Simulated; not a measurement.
# Where La sits on Os(0001)

La atoms on one face of an Os(0001) slab of four planes, one for every four atoms of the outermost plane. The atoms were relaxed with LDA. Deeper planes are drawn paler.

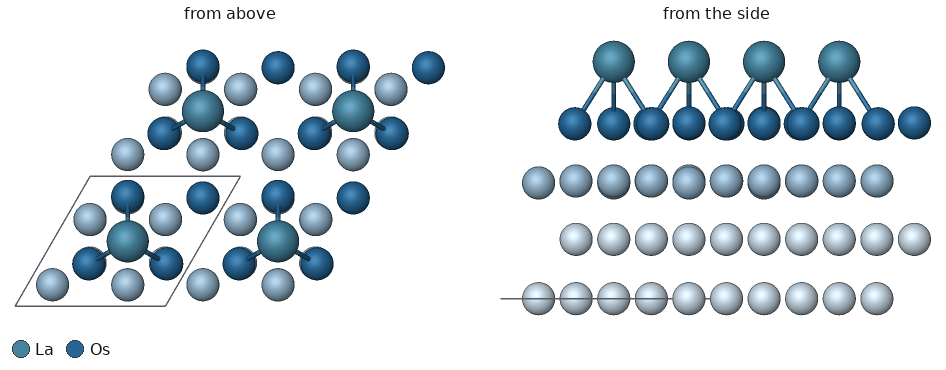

Each La sits in a hollow between three atoms, 2.25 Å above the outermost plane of Os, with La–Os distances of 2.79 Å. No atom of the second plane lies below it, which makes it the fcc hollow. Whether another site would be lower in energy isn't told by this run.

Run time: 4.8 min on 4 threads of Arm Neoverse V2, shared host (relaxation of atoms and DOS, LDA, LaOs16, 17 atoms, k-mesh 7×7×1, cutoff 420 eV).
